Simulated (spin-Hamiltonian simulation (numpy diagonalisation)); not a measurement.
# Energy levels of Fe³⁺ in a magnetic field

Levels of a spin Hamiltonian for Fe³⁺ with the field along z. Spin S = 5/2; g⊥ = 2.0062 and g∥ = 2.0096; D = −1080 MHz; E = −226 MHz; a cubic term a = 485 MHz.

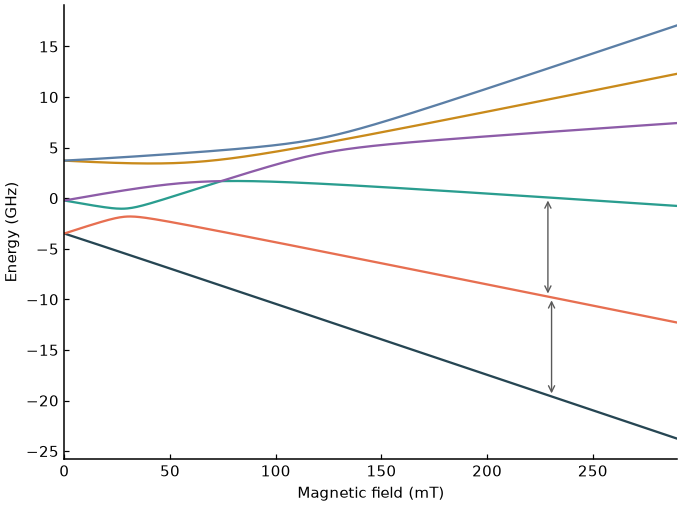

The diagram has 6 levels: 2S + 1 = 6 for the electron spin; the nucleus is left out. At zero field they fall into three groups between 0 and 7210 MHz above the lowest. The splitting is the zero-field splitting of the electron spin. Arrows mark the allowed transitions at 9.8 GHz: 228.7 mT and 230.5 mT. Several levels cross or nearly cross as the Zeeman energy overtakes the zero-field splitting.

Values given without a source come from calculations.
